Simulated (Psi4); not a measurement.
# HfH4 (SMILES [H][Hf]([H])([H])[H]) at SCAN/def2-QZVPP (density fitting, core potential, sweep point 6)

Aim: the vertical ionisation energy of HfH4 at SCAN/def2-QZVPP (density fitting, core potential, sweep point 6), from 2 runs. 

The results are computed with Psi4 1.11.

## 1. The system as given

HfH4: 5 atoms, total charge 0, spin state singlet. As SMILES, `[H][Hf]([H])([H])[H]`. Geometry: a GFN2-xTB relaxation, a rough one for these elements and not checked as a minimum.

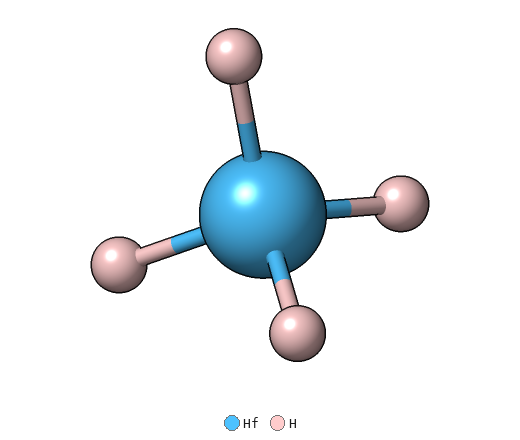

The structure, seen from a chosen angle (hafnium blue, hydrogen pink).

## 2. A single-point energy at SCAN/def2-QZVPP (density fitting, core potential, sweep point 6)

Input file h4hf.in:

```
memory 1600 mb

molecule mol {
  0 1
  Hf     0.00013228     0.00034015    -0.00026456
  H      0.01970984    -0.03356154     3.52169361
  H      3.31310564     0.01942638    -1.19266285
  H     -1.67429735     2.88253154    -1.13738836
  H     -1.65865041    -2.86875544    -1.19137784
  units au
  symmetry c1
}

set globals {
  reference rks
  puream true
  scf_type df
  dft_radial_points 99
  dft_spherical_points 590
}

e_tot, wfn = energy('scan/def2-QZVPP', return_wfn=True)
```

On the command line:

```
psi4 -n 1 h4hf.in h4hf.out
```

h4hf.out, shortened:

```text
[...]
    !!!  WARNING: ECP capability is in beta. Please check occupations closely.  !!!
[...]
  Running in c1 symmetry.
[...]
  Nuclear repulsion =   14.673090968919292
[...]
  Multiplicity = 1
[...]
  Nalpha       = 8
  Nbeta        = 8
[...]
    Number of basis functions: 201
[...]
   @DF-RKS iter   1:   -50.27239557431719   -6.02330e-01   1.51876e-03 DIIS/ADIIS
[...]
   @DF-RKS iter   7:   -50.34719664248508   -3.91824e-07   2.32067e-07 DIIS
[...]
    Orbital Energies [Eh]
    ---------------------
    Doubly Occupied:
       1A     -2.455676     2A     -1.304372     3A     -1.304359
       4A     -1.304349     5A     -0.323490     6A     -0.274090
       7A     -0.274072     8A     -0.274043
[...]
  @DF-RKS Final Energy:   -50.34719664248508
   => Energetics <=
    Nuclear Repulsion Energy =             14.6730909689192917
    One-Electron Energy =                -110.2561317132008298
    Two-Electron Energy =                  52.5671393279873627
    DFT Exchange-Correlation Energy =      -7.3312952261909130
    Empirical Dispersion Energy =           0.0000000000000000
    VV10 Nonlocal Energy =                  0.0000000000000000
    Total Energy =                        -50.3471966424850805
[...]
 Multipole Moments:
 ------------------------------------------------------------------------------------
     Multipole            Electronic (a.u.)      Nuclear  (a.u.)        Total (a.u.)
 ------------------------------------------------------------------------------------
 L = 1.  Multiply by 2.5417464519 to convert [e a0] to [Debye]
 Dipole X            :          0.0010752           -0.0006034            0.0004718
 Dipole Y            :          0.0020385           -0.0015689            0.0004696
 Dipole Z            :         -0.0016536            0.0012069           -0.0004468
 Magnitude           :                                                    0.0008017
[...]
```

Run time: 31 s. Hardware: 1 thread of Intel Xeon 6975P-C (Granite Rapids), shared host; peak memory 1.1 GiB.

## 3. The doublet cation, same level

Input file job.dat:

```
memory 1600 mb

molecule {
  1 2
  Hf     0.00013228     0.00034015    -0.00026456
  H      0.01970984    -0.03356154     3.52169361
  H      3.31310564     0.01942638    -1.19266285
  H     -1.67429735     2.88253154    -1.13738836
  H     -1.65865041    -2.86875544    -1.19137784
  units au
  symmetry c1
}

set basis def2-QZVPP
set reference uks
set puream true
set scf_type df
set dft_radial_points 99
set dft_spherical_points 590
set maxiter 150

energy_value, wavefunction = energy('scan', return_wfn=True)
```

On the command line:

```
psi4 job.dat job.out -n 1
```

job.out, shortened:

```text
[...]
    !!!  WARNING: ECP capability is in beta. Please check occupations closely.  !!!
[...]
  Running in c1 symmetry.
[...]
  Nuclear repulsion =   14.673090968919292
[...]
  Multiplicity = 2
[...]
  Nalpha       = 8
  Nbeta        = 7
[...]
    Number of basis functions: 201
[...]
   @DF-UKS iter   1:   -49.92153023491330   -2.51465e-01   1.07041e-03 ADIIS/DIIS
[...]
   @DF-UKS iter  19:   -49.96307860966350   -8.49398e-08   6.61966e-07 DIIS
[...]
   @S^2 Observed:                7.647549373E-01
[...]
    Orbital Energies [Eh]
    ---------------------
    Alpha Occupied:
       1A     -2.717598     2A     -1.568537     3A     -1.568522
       4A     -1.558449     5A     -0.576521     6A     -0.538266
       7A     -0.533792     8A     -0.533779
    Alpha Virtual:
       9A     -0.351942    10A     -0.349054    11A     -0.302394
      12A     -0.296991    13A     -0.296968    14A     -0.123966
      15A     -0.080927    16A     -0.079374    17A     -0.079310
      18A     -0.075592    19A     -0.011350    20A     -0.008868
      21A      0.002001    22A      0.002175    23A      0.003975
      24A      0.063017    25A      0.063081    26A      0.065796
[...]
  @DF-UKS Final Energy:   -49.96307860966350
   => Energetics <=
    Nuclear Repulsion Energy =             14.6730909689192917
    One-Electron Energy =                -106.1785122341297978
    Two-Electron Energy =                  48.5672112868219656
    DFT Exchange-Correlation Energy =      -7.0248686312749689
    Empirical Dispersion Energy =           0.0000000000000000
    VV10 Nonlocal Energy =                  0.0000000000000000
    Total Energy =                        -49.9630786096635049
[...]
 Multipole Moments:
 ------------------------------------------------------------------------------------
     Multipole            Electronic (a.u.)      Nuclear  (a.u.)        Total (a.u.)
 ------------------------------------------------------------------------------------
 L = 1.  Multiply by 2.5417464519 to convert [e a0] to [Debye]
 Dipole X            :          0.0002826           -0.0006034           -0.0003208
 Dipole Y            :          0.0026310           -0.0015689            0.0010620
 Dipole Z            :         -0.0007219            0.0012069            0.0004850
 Magnitude           :                                                    0.0012108
[...]
```

Wall time 1.9 min (1 thread of Intel Xeon 6975P-C (Granite Rapids), shared host); peak memory 1.1 GiB.

## 4. What came out

Level: SCAN/def2-QZVPP (density fitting, core potential, sweep point 6).

```
                                          quantity         value
                        singlet HfH4: total energy  -50.34720 Eh
                       singlet HfH4: dipole moment        0.00 D
                         singlet HfH4: HOMO energy      -7.46 eV
                         singlet HfH4: LUMO energy      -2.88 eV
                       singlet HfH4: HOMO–LUMO gap       4.57 eV
                      doublet cation: total energy  -49.96308 Eh
doublet cation: HOMO energy (highest over α and β)     -13.69 eV
 doublet cation: LUMO energy (lowest over α and β)     -13.48 eV
                              doublet cation: ⟨S²⟩         0.765
vertical ionisation energy (to the doublet cation)     10.452 eV
```

What this shows: Removing an electron at fixed nuclei costs 10.45 eV (1009 kJ/mol). −ε(HOMO) before ionisation, 7.46 eV, is 3.00 eV below this ionisation energy.
